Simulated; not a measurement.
**Single-point calculation of Y3BO4**

- system: Y3BO4 (8 atoms in the cell)
- method: DFT, PBE, plane waves, PAW, spin-polarised

The structure was made by a generator, so it may or may not be a known phase. Figures and captions count atoms from 1; the log counts them from 0 in places.

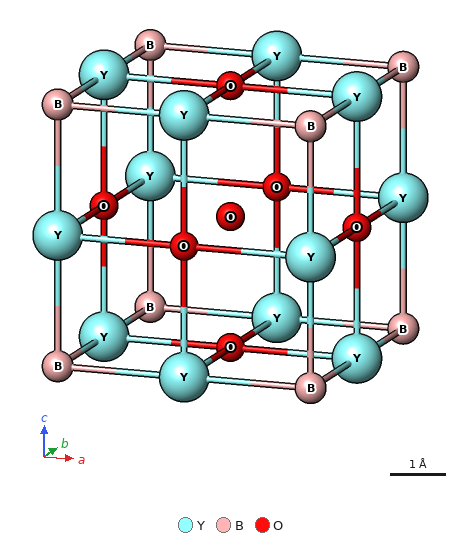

The structure as given in the input (ball-and-stick view of the cell of the calculation, seen slightly off an axis).

Input file:
```yaml
crystal:
  lattice:
    - [4.9072081587, 0.0, 0.0]
    - [0.0, 4.9072081587, 0.0]
    - [0.0, 0.0, 4.9072081587]
  atoms:
    - { symbol: "Y", position: [0.5, 0.0, 0.0] }
    - { symbol: "Y", position: [0.0, 0.5, 0.0] }
    - { symbol: "Y", position: [0.0, 0.0, 0.5] }
    - { symbol: B, position: [0.0, 0.0, 0.0] }
    - { symbol: O, position: [0.5, 0.5, 0.5], spin: 1.82 }
    - { symbol: O, position: [0.0, 0.5, 0.5], spin: 0.34 }
    - { symbol: O, position: [0.5, 0.0, 0.5], spin: 0.34 }
    - { symbol: O, position: [0.5, 0.5, 0.0], spin: 0.34 }
basis:
  ecutwfc: 420
  ecutrho_ratio: 9
kpoints:
  mp_grid: { grid: [10, 10, 10] }
hamiltonian:
  xc: pbe
scf:
  occupations: { method: gaussian, width: 0.1 }
  n_extra_bands: 2
output:
  forces: true
  eigenvalues: true
  stress: true
magnetization:
  spin_polarized: true
```

Machine: 1 thread of Arm Neoverse V2, 24 GiB of memory available, shared host.

Command:
```bash
dft run input.yaml --threads 1 --pin off --max-ram 2048MiB --backend cpu --events-out ev --progress --plain --runs-dir out
```

Output:
```
Warning: the band count 32 (scf.n_extra_bands) hosts the net moment |M| = 2.8400 μB (N_el = 60) but caps the reachable moment at 2·n_bands − N_el = 4.0000 μB, below the 40 bands that the automatic rule leaves for it — a moment growing past the seed, or the majority channel's smearing tail, pins there with fewer empty majority states than that count leaves; raise or omit scf.n_extra_bands unless the cap is intended
scf.n_extra_bands = 2 over 30 filled bands (N_el = 60.0): the run solves 32 bands
Engine: dft, aarch64-unknown-linux-gnu
Pseudopotentials: kind: paw
Pseudopotential: Y, paw, valence charge 11, recommended cutoff 420 eV (normal), Y.paw
Pseudopotential: B, paw, valence charge 3, recommended cutoff 420 eV (normal), B.paw
Pseudopotential: O, paw, valence charge 6, recommended cutoff 420 eV (normal), O.paw
Functional definition: PBE
  parameter kappa = 0.804
  parameter beta = 0.06672455060314922
  exchange = pbe_x(kappa = kappa, mu = beta*pi^2/3)
  correlation = pbe_c(beta = beta)
Crystal: 8 atoms, lattice volume = 118.169 Å³
Basis set: ecut = 420 eV, 2325 PW (Γ), exchange–correlation on 100×100×100 points (8 copies of the dense FFT grid, shifted against one another)
Bands: 32, of which v1, the nominal top of the filled ones, is band 30 counted from 1 (29 counted from 0)
Symmetry: 48 space group operations
Space group: Pm-3m (ITA 221), of the structure as read, at distance tolerance 4.9e-5 Å
Magnetic group: BNS 221.92 (UNI 1594), of the structure as read, at distance tolerance 4.9e-5 Å
k-points: 56 of 1000
Non-local potential: Y, projectors of the file, l = 0: 3, l = 1: 2, l = 2: 2, l = 3: 1
Non-local potential: B, projectors of the file, l = 0: 2, l = 1: 2, l = 2: 1
Non-local potential: O, projectors of the file, l = 0: 2, l = 1: 2, l = 2: 1
PAW form: soft (Blöchl's): semilocal exchange-correlation on the pseudo side does not see the compensation charge
PAW one-centre angular grid: Y, 590 points (default); XC on 64 Gauss nodes
PAW one-centre angular grid: B, 110 points (default); XC on 64 Gauss nodes
PAW one-centre angular grid: O, 110 points (default); XC on 64 Gauss nodes
Initial density: superposition of atomic densities (chi_scale 0.1, normalization cell, long waves kept (reshape's long-wave potential 0.07 eV rms))
Starting moments: Σ|m| = 2.84 μB on 4 of 8 sites
Initial wavefunctions: pseudopotential atomic-orbital guess
Functional: x = pbe(κ = 0.804, μ = 0.2195149727645171), c = pbe(β = 0.06672455060314922)
SCF iter   1: F=—  HF=-13966.924245 eV  |F-HF|=—  |Δ(HF+E_count)|=         —  Δρ=1.83e-1 (↑1.83e-1 ↓9.83e-2)  dr2=2.04e2  dr2_m=2.47e0  M=0.232 μB ∫|m|=0.486 μB  β_m=0.30  ethr=3.10e-3  ⟨swp⟩=4.8  Hψ=13593  notcnv=0
Mixer restart at iter 1: flushing history
preconditioner: auto → Kerker (q_TF=auto, 2.437 Å⁻¹)  [metal: Δε(μ)=0.005 eV  Ē_g=7.185 eV  σ=0.100 eV  W_gap=0.03  n_scr=26 (ndim 8)  ℏωp=20.5 eV  f_vac=0.000  D(μ)=3.47/eV (n_scr^D=26)]
spin=Collinear: Kerker preconditioning applied to the charge; magnetization (m = ρ↑ − ρ↓) channel mixes plain (no charge-response kernel on spin).
SCF iter   2: F=—  HF=-13978.327772 eV  |F-HF|=—  |Δ(HF+E_count)|=    1.14e1  Δρ=5.65e-2 (↑5.65e-2 ↓5.10e-2)  dr2=4.02e1  dr2_m=4.25e-1  M=1.495 μB ∫|m|=2.008 μB  β_m=0.35  ethr=3.10e-3  ⟨swp⟩=4.9  Hψ=12150  notcnv=0  defer=3
SCF iter   3: F=—  HF=-13970.869982 eV  |F-HF|=—  |Δ(HF+E_count)|=    7.46e0  Δρ=2.90e-2 (↑2.90e-2 ↓2.81e-2)  dr2=1.27e1  dr2_m=5.88e-2  M=1.657 μB ∫|m|=1.869 μB  β_m=0.47  ethr=3.10e-3  ⟨swp⟩=3.4  Hψ=8451  notcnv=0
SCF iter   4: F=—  HF=-13971.153801 eV  |F-HF|=—  |Δ(HF+E_count)|=   2.84e-1  Δρ=3.92e-2 (↑3.92e-2 ↓1.31e-2)  dr2=1.59e0  dr2_m=4.67e-1  M=2.776 μB ∫|m|=2.817 μB  β_m=0.63  ethr=3.10e-3  ⟨swp⟩=2.8  Hψ=7649  notcnv=0
SCF iter   5: F=—  HF=-13972.427027 eV  |F-HF|=—  |Δ(HF+E_count)|=    1.27e0  Δρ=9.33e-3 (↑9.33e-3 ↓6.95e-3)  dr2=2.86e-1  dr2_m=1.39e-2  M=2.681 μB ∫|m|=2.799 μB  β_m=0.70  ethr=2.65e-3  ⟨swp⟩=2.2  Hψ=7056  notcnv=0
SCF iter   6: F=—  HF=-13972.649203 eV  |F-HF|=—  |Δ(HF+E_count)|=   2.22e-1  Δρ=8.15e-3 (↑3.31e-3 ↓8.15e-3)  dr2=1.31e-1  dr2_m=2.10e-2  M=2.517 μB ∫|m|=2.692 μB  β_m=0.85  ethr=4.77e-4  ⟨swp⟩=2.2  Hψ=6401  notcnv=0
SCF iter   7: F=—  HF=-13972.693364 eV  |F-HF|=—  |Δ(HF+E_count)|=   4.42e-2  Δρ=7.97e-3 (↑5.56e-3 ↓7.97e-3)  dr2=4.55e-2  dr2_m=4.46e-2  M=2.607 μB ∫|m|=2.769 μB  β_m=0.76  ethr=2.19e-4  ⟨swp⟩=2.5  Hψ=6865  notcnv=0
SCF iter   8: F=—  HF=-13972.697333 eV  |F-HF|=—  |Δ(HF+E_count)|=   3.97e-3  Δρ=2.14e-3 (↑1.84e-3 ↓2.14e-3)  dr2=4.29e-3  dr2_m=3.78e-3  M=2.566 μB ∫|m|=2.747 μB  β_m=0.88  ethr=7.58e-5  ⟨swp⟩=2.0  Hψ=5708  notcnv=0
SCF iter   9: F=—  HF=-13972.696948 eV  |F-HF|=—  |Δ(HF+E_count)|=   3.84e-4  Δρ=7.36e-4 (↑7.36e-4 ↓5.35e-4)  dr2=4.26e-4  dr2_m=3.98e-4  M=2.554 μB ∫|m|=2.744 μB  β_m=0.94  ethr=7.15e-6  ⟨swp⟩=2.2  Hψ=5581  notcnv=0
SCF iter  10: F=—  HF=-13972.696966 eV  |F-HF|=—  |Δ(HF+E_count)|=   1.79e-5  Δρ=1.14e-4 (↑1.14e-4 ↓9.95e-5)  dr2=8.53e-5  dr2_m=3.94e-6  M=2.549 μB ∫|m|=2.741 μB  β_m=0.92  ethr=7.10e-7  ⟨swp⟩=2.1  Hψ=5868  notcnv=0
SCF iter  11: F=—  HF=-13972.696999 eV  |F-HF|=—  |Δ(HF+E_count)|=   3.27e-5  Δρ=9.05e-5 (↑9.05e-5 ↓5.11e-5)  dr2=7.76e-6  dr2_m=5.16e-6  M=2.551 μB ∫|m|=2.743 μB  β_m=0.96  ethr=1.42e-7  ⟨swp⟩=2.1  Hψ=4330  notcnv=0
SCF iter  12: F=—  HF=-13972.696999 eV  |F-HF|=—  |Δ(HF+E_count)|=   8.10e-8  Δρ=1.95e-5 (↑7.18e-6 ↓1.95e-5)  dr2=5.39e-7  dr2_m=1.28e-7  M=2.551 μB ∫|m|=2.744 μB  β_m=0.95  ethr=1.29e-8  ⟨swp⟩=2.3  Hψ=5371  notcnv=0
SCF iter  13: F=—  HF=-13972.696999 eV  |F-HF|=—  |Δ(HF+E_count)|=   2.03e-7  Δρ=3.50e-6 (↑3.27e-6 ↓3.50e-6)  dr2=1.42e-8  dr2_m=9.63e-9  M=2.551 μB ∫|m|=2.744 μB  β_m=0.97  ethr=8.99e-10  ⟨swp⟩=2.1  Hψ=5397  notcnv=0
SCF iter  14: F=-13972.696999 eV  HF=-13972.696999 eV  |F-HF|=4.65e-9  |Δ(HF+E_count)|=   9.80e-9  Δρ=1.57e-6 (↑1.21e-6 ↓1.57e-6)  dr2=6.69e-9  dr2_m=1.61e-9  M=2.551 μB ∫|m|=2.745 μB  ethr=2.37e-11  ⟨swp⟩=2.5  Hψ=11080  notcnv=0
SCF 1 converged in 14 iterations: F = -13972.696999 eV  dr2 = 6.69e-9
  greatest PAW one-centre occupation: 0.993 electrons in one spin orbital (limit 2), on the Y atom at site 2 (counted from 0), in its partial waves of l = 0
```

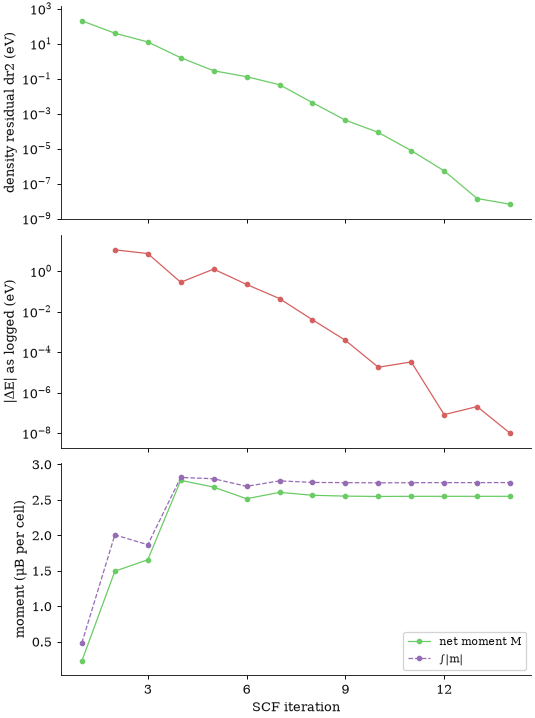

Convergence of the self-consistent field: density residual dr2, size of the energy change and magnetic moment against the SCF iteration. The residual falls at every step. The net moment goes from 0.2 to 2.6 μB per cell.

```
SCF converged after 14 iterations
Magnetization: 2.5509 μB (31.2755 up, 28.7245 down)
Absolute magnetization: 2.7446 μB (∫|ρ↑−ρ↓|, with the PAW one-centre terms)
Spin contamination: not available (both channels occupy the highest level that they solve, and more of it may lie above: more bands (scf.n_extra_bands) resolve it)
Per-site moments (μB) at R_I (Å): [(-0.008134882686112538, 1.012111682731875), (-0.008134882686112812, 1.012111682731875), (-0.008134882686113254, 1.012111682731875), (0.0011445546876199999, 1.012111682731875), (1.657937623374077, 1.012111682731875), (0.30886845404495783, 1.012111682731875), (0.30886845404495716, 1.012111682731875), (0.30886845404495805, 1.012111682731875)]
Free energy (F): -13972.696999 eV
Harris-Foulkes:  -13972.696999 eV  (|F-HF|=4.65e-9)
Internal energy: -13972.675853 eV  (E = F + TS)
E sigma→0 (E₀):  -13972.686426 eV
Entropy (-TS):   -0.021146 eV (-2.643 meV/atom)
Fermi energy:    9.118887 eV
--- Per-component energies (eV) ---
  E_band       = -287.662836
  E_kinetic    = 1652.699652
  E_local      = -2793.765499  (includes V_loc(G=0)·N_el)
  E_nonlocal   = 356.157870
  E_hartree    = 905.265904
  E_xc         = -847.154950
  E_vxc        = -1011.507133  (∫ρ·V_xc dr)
  E_paw        = -9183.951029  (= ΣΔE_a)
  E_vpaw       = -301.778754  (= ΣTr[D̂ρ^β])
  E_aug_tail   = 0.000165  (compensation charges beyond the density's cutoff)
  E_ewald      = -4061.927965
  E_smearing   = -0.021146  (= −TS)
  E_closure    = 0.000000  (closes the sum)
  Σ components = -13972.696999   (vs F -13972.696999, Δ=0.00e0)
--- Forces (eV/Å), atoms counted from 1 ---
  atom   1  Y      0.00000000    -0.00000000     0.00000000
  atom   2  Y      0.00000000    -0.00000000     0.00000000
  atom   3  Y      0.00000000     0.00000000    -0.00000000
  atom   4  B     -0.00000000    -0.00000000     0.00000000
  atom   5  O      0.00000000    -0.00000000     0.00000000
  atom   6  O      0.00000000     0.00000000     0.00000000
  atom   7  O      0.00000000    -0.00000000     0.00000000
  atom   8  O      0.00000000    -0.00000000     0.00000000
  max |Σ_I F_I| component: 1.02e-28 eV/Å
--- Stress (GPa, compression-positive) ---
        0.016557       0.000000      -0.000000
        0.000000       0.016557       0.000000
       -0.000000       0.000000       0.016557
  P = ⅓ Tr σ = 0.0166 GPa (0.166 kbar)
--- Band table (eV; the first three rows and the last of 112) ---
  k-point 0 ↑: bands = ["-32.2075", "-32.0977", "-32.0977", "-12.5498", "-12.5498", "-12.5498", "-12.1418", "-12.1418", "-12.1418", "-11.9806", "-11.9806", "-11.9806", "-9.3216", "-7.8287", "-7.8287", "-7.3877", "2.3769", "4.6749", "4.6749", "4.6749", "7.0269", "7.0269", "7.0269", "7.0845", "7.0845", "7.0845", "8.6814", "8.6814", "8.6814", "9.9108", "9.9108", "9.9108"]
  k-point 1 ↑: bands = ["-32.2051", "-32.1001", "-32.0977", "-12.5452", "-12.5423", "-12.5423", "-12.1588", "-12.1442", "-12.1442", "-12.0081", "-11.9863", "-11.9863", "-9.2970", "-7.8214", "-7.7906", "-7.3841", "2.4413", "4.6693", "4.6693", "4.7372", "6.9122", "6.9544", "7.0142", "7.0142", "7.0616", "7.0616", "8.5754", "8.6737", "8.6737", "9.8732", "9.8732", "9.9355"]
  k-point 2 ↑: bands = ["-32.1982", "-32.1069", "-32.0975", "-12.5301", "-12.5212", "-12.5212", "-12.2021", "-12.1521", "-12.1521", "-12.0810", "-12.0007", "-12.0007", "-9.2328", "-7.8183", "-7.6913", "-7.3596", "2.6209", "4.6546", "4.6546", "4.9034", "6.6326", "6.6494", "6.9797", "6.9797", "7.0076", "7.0076", "8.2806", "8.6550", "8.6550", "9.6054", "9.7923", "9.7923"]
  k-point 55 ↓: bands = ["-32.1410", "-32.1410", "-32.1410", "-12.8753", "-12.7107", "-12.7107", "-12.7107", "-12.0248", "-12.0248", "-11.9352", "-11.9352", "-11.9352", "-6.6762", "-6.6762", "-6.6762", "-6.0506", "5.1860", "5.1860", "5.1860", "5.3236", "5.9052", "5.9052", "5.9052", "6.6493", "7.4796", "7.4796", "7.4796", "8.1672", "8.1672", "8.6824", "8.6824", "8.6824"]
```

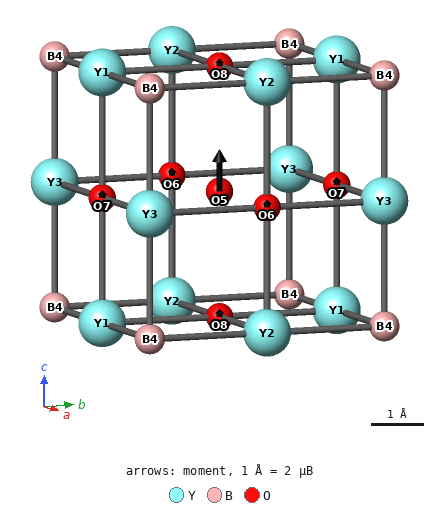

Magnetic moments of the sites as black arrows (ball-and-stick view of the cell of the calculation, seen slightly off an axis; atoms are numbered from 1 in the order of the input); small moments hardly show. The run is collinear, so the axis drawn is arbitrary. Site moments: O5 (1.66 μB); O6, O7, O8 (0.31 μB). They are counted near the atoms and needn't add up to the moment of the cell.

Summary:

```tsv
quantity	value
outcome	converged
space group (tolerance 0.01 Å)	Pm-3m (221)
electrons treated	60
free energy	−13972.6970 eV
Fermi energy	9.119 eV
gap on the k-point mesh	none (metallic)
net moment of the cell	2.55 μB
integrated absolute moment	2.74 μB
pressure	0.02 GPa
largest force (length of the vector)	under 0.001 eV/Å
wall time	48 s
peak memory	0.71 GiB
```

Notes:

Settings chosen away from the usual ones: kpoints.mp_grid.grid set to [10, 10, 10] (from [8, 8, 8]); scf.n_extra_bands set to 2; basis.ecutrho_ratio set to 9.
